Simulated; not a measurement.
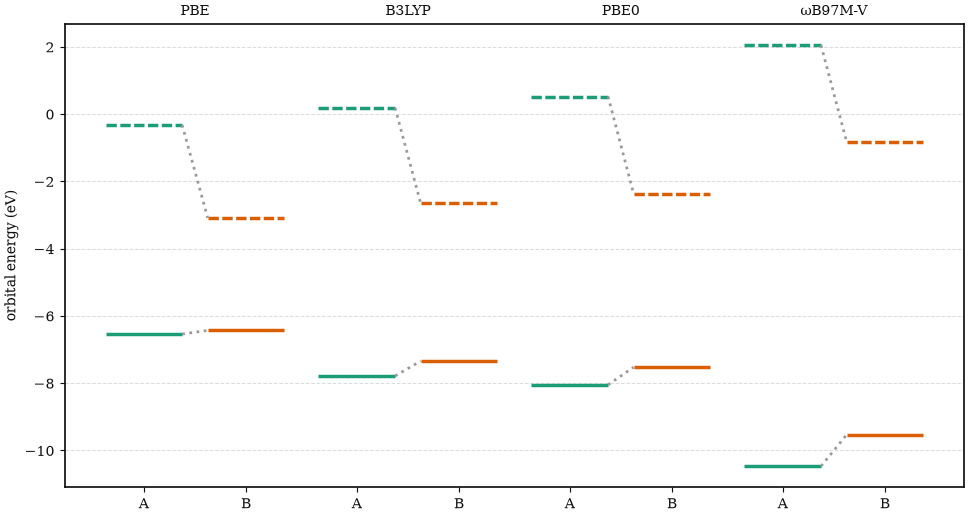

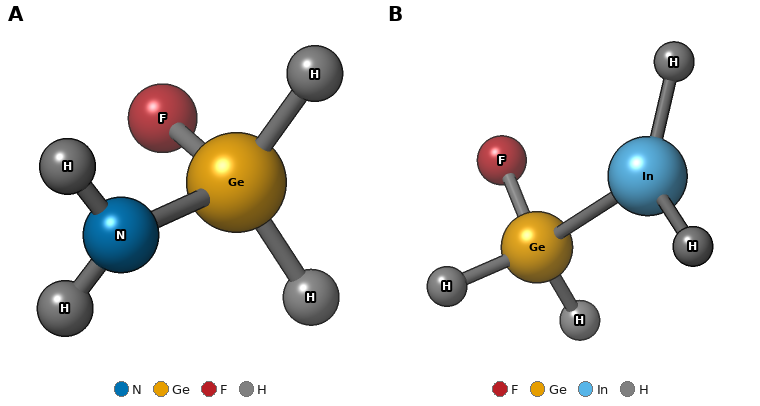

One change: A, GeNH₄F (SMILES [NH2][GeH2][F]), becomes B, InGeH₄F (SMILES [F][GeH2][InH2]). NH₂ on Ge is replaced by InH₂. HOMO (solid) and LUMO (dashed) computed in def2-TZVPP at PBE0-D4/def2-TZVP geometries, both minima by their frequencies, gas phase. Empty levels above zero depend strongly on the basis.

**What does the change do to HOMO and LUMO?**

PBE: the HOMO rises by 0.11 eV, the LUMO falls by 2.76 eV, and the separation goes from 6.21 to 3.34 eV. B3LYP: the HOMO rises by 0.45 eV, the LUMO falls by 2.83 eV, and the separation goes from 7.97 to 4.69 eV. PBE0: the HOMO rises by 0.52 eV, the LUMO falls by 2.89 eV, and the separation goes from 8.57 to 5.15 eV. ωB97M-V: the HOMO rises by 0.93 eV, the LUMO falls by 2.87 eV, and the separation goes from 12.51 to 8.71 eV.

**Do the functionals agree on the effect?**

They agree on the direction for both levels; the HOMO shift lies between 0.11 and 0.93 eV and the LUMO shift between −2.89 and −2.76 eV, while the separations themselves differ by up to 6.3 eV between functionals.

Note: core potentials past krypton; spin-orbit coupling is left out, and with In it can shift these values.
